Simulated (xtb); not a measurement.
Run report: SnBr₂, frequency calculation

SnBr₂, computed with GFN2-xTB (xtb 6.7.1).

The geometry was optimised with GFN2-xTB.

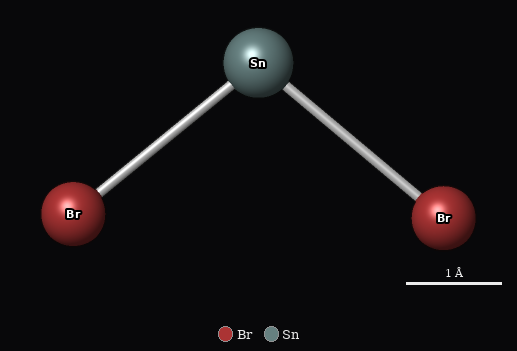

The structure as given in the input (ball-and-stick view, seen on its broad side). Sticks mark near contacts.

## Input (mol.xyz)
```
3

Br    -1.76389     0.36891    -0.93357
Sn     0.37209     0.97092     0.31232
Br     1.39180    -1.33983     0.62125
```

## File xcontrol
```
$chrg 0
$spin 0
$hess
   sccacc=1
$end
```

Run as:
```bash
xtb mol.xyz --gfn 2 --hess --input xcontrol > run.log 2> xtb.err
```

## The program's output
```
* xtb version 6.7.1
   ID    Z sym.   atoms
    1   35 Br     1, 3
    2   50 Sn     2

           -------------------------------------------------
          |                Calculation Setup                |
           -------------------------------------------------

          program call               : xtb mol.xyz --gfn 2 --hess --input xcontrol
          coordinate file            : mol.xyz
          omp threads                :                     1

           -------------------------------------------------
          |                 G F N 2 - x T B                 |
           -------------------------------------------------

      * Hamiltonian:
        H0-scaling (s, p, d)           1.850000    2.230000    2.230000
        zeta-weighting                 0.500000
      * Dispersion:
        s8                             2.700000
        a1                             0.520000
        a2                             5.000000
        s9                             5.000000
      * Repulsion:
        kExp                           1.500000    1.000000
        rExp                           1.000000
      * Coulomb:
        alpha                          2.000000
        third order                    shell-resolved
        anisotropic                    true
        a3                             3.000000
        a5                             4.000000
        cn-shift                       1.200000
        cn-exp                         4.000000
        max-rad                        5.000000

          ...................................................
          :                      SETUP                      :
          :.................................................:
          :  # basis functions                  30          :
          :  # atomic orbitals                  27          :
          :  # shells                            9          :
          :  # electrons                        18          :
          :  max. iterations                   250          :
          :  Hamiltonian                  GFN2-xTB          :
          :  restarted?                      false          :
          :  GBSA solvation                  false          :
          :  PC potential                    false          :
          :  electronic temp.          300.0000000     K    :
          :  accuracy                    1.0000000          :
          :  -> integral cutoff          0.2500000E+02      :
          :  -> integral neglect         0.1000000E-07      :
          :  -> SCF convergence          0.1000000E-05 Eh   :
          :  -> wf. convergence          0.1000000E-03 e    :
          :  Broyden damping             0.4000000          :
          :  net charge                          0          :
          :  unpaired electrons                  0          :
          ...................................................

 iter      E             dE          RMSdq      gap      omega  full diag
   1     -8.8891764 -0.888918E+01  0.550E+01    0.64       0.0  T
   2     -8.9998762 -0.110700E+00  0.533E+01    7.77       1.0  T
   3    -10.2257843 -0.122591E+01  0.980E+00    4.95       1.0  T
   4    -10.2025319  0.232524E-01  0.107E+01    5.07       1.0  T
   5    -10.3075946 -0.105063E+00  0.799E+00    4.61       1.0  T
   6    -10.4431386 -0.135544E+00  0.183E+00    3.60       1.0  T
   7    -10.4422356  0.902952E-03  0.161E+00    3.64       1.0  T
   8    -10.4428681 -0.632530E-03  0.495E-01    3.88       1.0  T
   9    -10.4435184 -0.650231E-03  0.285E-01    3.83       1.0  T
  10    -10.4436670 -0.148640E-03  0.878E-02    3.79       1.0  T
  11    -10.4436634  0.359246E-05  0.170E-01    3.79       1.0  T
  12    -10.4436681 -0.465076E-05  0.283E-02    3.78       2.0  T
  13    -10.4436681 -0.143814E-07  0.218E-03    3.78      26.5  T
  14    -10.4436681  0.720665E-08  0.129E-02    3.78       4.5  T
  15    -10.4436681 -0.424519E-08  0.652E-03    3.78       8.8  T
  16    -10.4436681 -0.485453E-08  0.268E-04    3.78     215.5  T
  17    -10.4436681 -0.663167E-10  0.207E-04    3.78     279.5  T

   *** convergence criteria satisfied after 17 iterations ***

         #    Occupation            Energy/Eh            Energy/eV
      -------------------------------------------------------------
         1        2.0000           -0.8794566             -23.9312
       ...           ...                  ...                  ...
         3        2.0000           -0.8113756             -22.0787
         4        2.0000           -0.4532755             -12.3343
         5        2.0000           -0.4400591             -11.9746
         6        2.0000           -0.4308633             -11.7244
         7        2.0000           -0.4258954             -11.5892
         8        2.0000           -0.4223467             -11.4926
         9        2.0000           -0.4169431             -11.3456 (HOMO)
        10                         -0.2781047              -7.5676 (LUMO)
        11                         -0.2128407              -5.7917
        12                         -0.2038654              -5.5475
        13                         -0.1338230              -3.6415
        14                         -0.1184383              -3.2229
       ...                                ...                  ...
        27                          0.9103064              24.7707
      -------------------------------------------------------------
                  HL-Gap            0.1388383 Eh            3.7780 eV
             Fermi-level           -0.3475239 Eh           -9.4566 eV

 SCC (total)                   0 d,  0 h,  0 min,  0.030 sec
 SCC setup                      ...        0 min,  0.000 sec (  0.449%)
 Dispersion                     ...        0 min,  0.000 sec (  0.125%)
 classical contributions        ...        0 min,  0.000 sec (  0.075%)
 integral evaluation            ...        0 min,  0.006 sec ( 21.255%)
 iterations                     ...        0 min,  0.016 sec ( 52.951%)
 molecular gradient             ...        0 min,  0.004 sec ( 14.532%)
 printout                       ...        0 min,  0.003 sec ( 10.494%)

         :::::::::::::::::::::::::::::::::::::::::::::::::::::
         ::                     SUMMARY                     ::
         :::::::::::::::::::::::::::::::::::::::::::::::::::::
         :: total energy             -10.440705621633 Eh    ::
         :: gradient norm              0.000094444023 Eh/a0 ::
         :: HOMO-LUMO gap              3.777983124800 eV    ::
         ::.................................................::
         :: SCC energy               -10.443668031179 Eh    ::
         :: -> isotropic ES           -0.011553149052 Eh    ::
         :: -> anisotropic ES          0.005257081550 Eh    ::
         :: -> anisotropic XC         -0.014385919591 Eh    ::
         :: -> dispersion             -0.002868540370 Eh    ::
         :: repulsion energy           0.002962409546 Eh    ::
         :: add. restraining           0.000000000000 Eh    ::
         :: total charge              -0.000000000000 e     ::
         :::::::::::::::::::::::::::::::::::::::::::::::::::::

           -------------------------------------------------
          |                Numerical Hessian                |
           -------------------------------------------------
step length          :   0.00500
SCC accuracy         :   1.00000
Hessian scale factor :   1.00000
frozen atoms in %    :   0.00000    0
RMS gradient         :   0.00009
estimated CPU  time      0.00 min

writing file <hessian>.

 projected vibrational frequencies (cm⁻¹)
eigval :       -0.00    -0.00    -0.00     0.00     0.00     0.00
eigval :       72.79   230.07   235.21
           -------------------------------------------------
          |                Property Printout                |
           -------------------------------------------------

    * Orbital Energies and Occupations

         #    Occupation            Energy/Eh            Energy/eV
      -------------------------------------------------------------
         1        2.0000           -0.8794556             -23.9312
         2        2.0000           -0.8351660             -22.7260
         3        2.0000           -0.8113757             -22.0787
         4        2.0000           -0.4532758             -12.3343
         5        2.0000           -0.4400593             -11.9746
         6        2.0000           -0.4308635             -11.7244
         7        2.0000           -0.4258956             -11.5892
         8        2.0000           -0.4223469             -11.4926
         9        2.0000           -0.4169434             -11.3456 (HOMO)
        10                         -0.2781047              -7.5676 (LUMO)
        11                         -0.2128403              -5.7917
        12                         -0.2038651              -5.5475
        13                         -0.1338219              -3.6415
        14                         -0.1184373              -3.2228
        15                         -0.0781986              -2.1279
        16                         -0.0022685              -0.0617
        17                          0.0302284               0.8226
        18                          0.0401525               1.0926
        19                          0.0426058               1.1594
        20                          0.0472957               1.2870
       ...                                ...                  ...
        27                          0.9103070              24.7707
      -------------------------------------------------------------
                  HL-Gap            0.1388387 Eh            3.7780 eV
             Fermi-level           -0.3475240 Eh           -9.4566 eV

     #   Z          covCN         q      C6AA      α(0)
     1  35 Br       0.830    -0.244   191.595    22.317
     2  50 Sn       1.657     0.488   439.019    45.059
     3  35 Br       0.830    -0.244   191.588    22.317

 Mol. C6AA /au·bohr⁶  :       2331.429264
 Mol. C8AA /au·bohr⁸  :     203870.704132
 Mol. α(0) /au        :         89.692903

Wiberg/Mayer (AO) data.
largest (>0.10) Wiberg bond orders for each atom

 ---------------------------------------------------------------------------
     #   Z sym  total        # sym  WBO       # sym  WBO       # sym  WBO
 ---------------------------------------------------------------------------
     1  35 Br   1.301 --     2 Sn   1.270
     2  50 Sn   2.540 --     3 Br   1.270     1 Br   1.270
     3  35 Br   1.301 --     2 Sn   1.270
 ---------------------------------------------------------------------------

Topologies differ in total number of bonds
Writing topology from bond orders to xtbtopo.mol

molecular dipole:
                 x           y           z       tot (Debye)
 q only:        0.515       1.342       0.432
   full:        1.187       3.096       0.996       8.801
molecular quadrupole (traceless):
                xx          xy          yy          xz          yz          zz
 q only:       -3.673       4.228       2.501      -2.977       2.329       1.172
  q+dip:       -9.446      10.957       6.836      -7.309       6.146       2.610
   full:      -10.543      11.767       5.080     -10.341       5.900       5.463

           -------------------------------------------------
          |               Frequency Printout                |
           -------------------------------------------------
 projected vibrational frequencies (cm⁻¹)
eigval :       -0.00    -0.00    -0.00     0.00     0.00     0.00
eigval :       72.79   230.07   235.21
 reduced masses (amu)
   1: 84.82   2: 94.32   3: 81.00   4: 81.55   5:110.07   6:104.63   7: 86.88   8: 97.09
   9: 95.19
 IR intensities (km·mol⁻¹)
   1:  1.32   2:  1.99   3:  2.29   4:  3.28   5:  7.21   6:  6.22   7:  6.49   8:  6.60
   9: 13.00
 Raman intensities (Ä⁴*amu⁻¹)
   1:  0.00   2:  0.00   3:  0.00   4:  0.00   5:  0.00   6:  0.00   7:  0.00   8:  0.00
   9:  0.00
 output can be read by thermo (or use thermo option).
 writing <g98.out> molden fake output.
 recommended (thermochemical) frequency scaling factor: 1.0
Molecule has the following symmetry elements: (C2) 2*(sigma)
It seems to be the C2v point group
           -------------------------------------------------
          |             Thermodynamic Functions             |
           -------------------------------------------------

c2v symmetry found (for desy threshold:  0.10E+00) used in thermo

          ...................................................
          :                      SETUP                      :
          :.................................................:
          :  # frequencies                           3      :
          :  # imaginary freq.                       0      :
          :  linear?                             false      :
          :  only rotor calc.                    false      :
          :  symmetry                              c2v      :
          :  rotational number                       2      :
          :  scaling factor                  1.0000000      :
          :  rotor cutoff                   50.0000000 cm⁻¹ :
          :  imag. cutoff                  -20.0000000 cm⁻¹ :
          :.................................................:

    mode    ω/cm⁻¹     T·S(HO)/kcal·mol⁻¹    T·S(FR)/kcal·mol⁻¹   T·S(vib)
   ------------------------------------------------------------------------
       1     72.79    -1.21536 ( 81.79%)    -0.94515 ( 18.21%)    -1.16616
       2    230.07    -0.56004 ( 99.78%)    -0.60433 (  0.22%)    -0.56013
       3    235.21    -0.54825 ( 99.80%)    -0.59780 (  0.20%)    -0.54835
   ------------------------------------------------------------------------

   temp. (K)  partition function   enthalpy   heat capacity  entropy
                                   cal/mol     cal/K/mol   cal/K/mol   J/K/mol
 298.15  VIB   7.42                 1136.280      5.368      7.629
         ROT  0.357E+06              888.752      2.981     28.389
         INT  0.265E+07             2025.032      8.349     36.019
         TR   0.450E+28             1481.254      4.968     42.752
         TOT                        3506.2858    13.3175    78.7707   329.5765

       T/K    H(0)-H(T)+PV         H(T)/Eh          T*S/Eh         G(T)/Eh
   ------------------------------------------------------------------------
    298.15    0.558762E-02    0.681345E-02    0.374265E-01   -0.306130E-01
   ------------------------------------------------------------------------

         :::::::::::::::::::::::::::::::::::::::::::::::::::::
         ::                  THERMODYNAMIC                  ::
         :::::::::::::::::::::::::::::::::::::::::::::::::::::
         :: total free energy         -10.471318657221 Eh   ::
         ::.................................................::
         :: total energy              -10.440705621638 Eh   ::
         :: zero point energy           0.001225826510 Eh   ::
         :: G(RRHO) w/o ZPVE           -0.031838862094 Eh   ::
         :: G(RRHO) contrib.           -0.030613035584 Eh   ::
         :::::::::::::::::::::::::::::::::::::::::::::::::::::

           -------------------------------------------------
          | TOTAL ENERGY              -10.440705621638 Eh   |
          | TOTAL ENTHALPY            -10.433892173063 Eh   |
          | TOTAL FREE ENERGY         -10.471318657221 Eh   |
          | GRADIENT NORM               0.000094672243 Eh/α |
          | HOMO-LUMO GAP               3.777994573867 eV   |
           -------------------------------------------------

------------------------------------------------------------------------
------------------------------------------------------------------------
 total:
 *  cpu-time:     0 d,  0 h,  0 min,  0.183 sec
 * ratio c/w:     0.678 speedup
 SCF:
 *  cpu-time:     0 d,  0 h,  0 min,  0.014 sec
 * ratio c/w:     0.463 speedup
 analytical hessian:
 *  cpu-time:     0 d,  0 h,  0 min,  0.144 sec
 * ratio c/w:     0.748 speedup
```

## File vibspectrum
```
$vibrational spectrum
#  mode     symmetry     wave number   IR intensity    selection rules
#                         cm**(-1)      (km*mol⁻¹)        IR
     1                      -0.00         0.00000          -
     2                      -0.00         0.00000          -
     3                      -0.00         0.00000          -
     4                       0.00         0.00000          -
     5                       0.00         0.00000          -
     6                       0.00         0.00000          -
     7        a             72.79         6.48700         YES
     8        a            230.07         6.60059         YES
     9        a            235.21        13.00150         YES
$end
```

## Standard error
```
normal termination of xtb
```

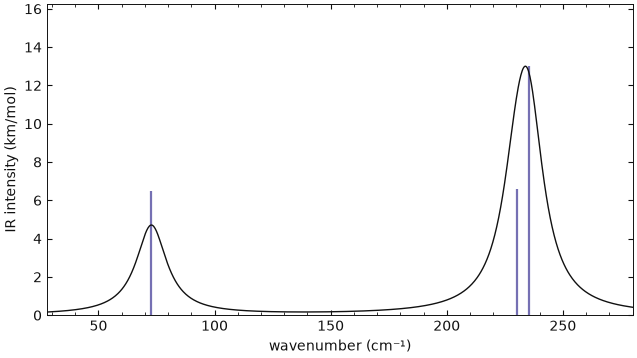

Harmonic infrared spectrum, unscaled: sticks (degenerate modes added up, dark ones marked on the axis) with a Lorentzian envelope of 16 cm⁻¹ full width, scaled to the tallest stick. 3 modes from 73 to 235 cm⁻¹, none imaginary. The strongest line is at 235 cm⁻¹ (13.0 km/mol). All modes, in cm⁻¹ (km/mol): 73 (6.5), 230 (6.6), 235 (13.0).

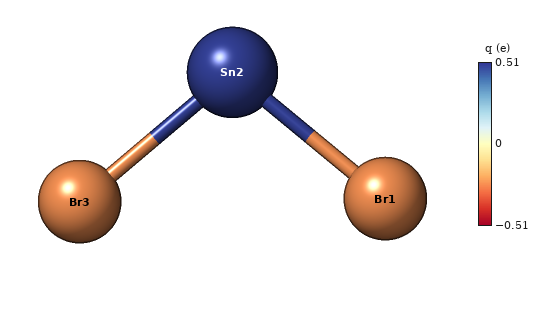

Mulliken charges, as the colour of each atom (ball-and-stick view, seen at a tilt; atoms are numbered from 1 in the order of the input). By element: Br −0.24 and Sn +0.49 e.

## Summary

| quantity | value |
| --- | --- |
| outcome | converged |
| electrons treated | 18 |
| total energy | −10.440706 hartree |
| dispersion energy | −0.002869 hartree |
| basis functions | 30 |
| HOMO | −11.35 eV |
| LUMO | −7.57 eV |
| zero-point energy | 0.001226 hartree |
| dipole moment | 8.80 D |
| wavenumbers, lowest and highest | 73 and 235 cm⁻¹ |
| hardware | 1 thread of Intel Xeon @ 2.50GHz (Skylake/Cascade Lake), 189 GiB of memory available, shared host |
| peak memory | 0.071 GiB |

## Remarks

Settings noted for this run: method = gfn2-xtb; task = frequencies; x = {"hess_scc_accuracy": 1}; geo = {"prev": "A"}.
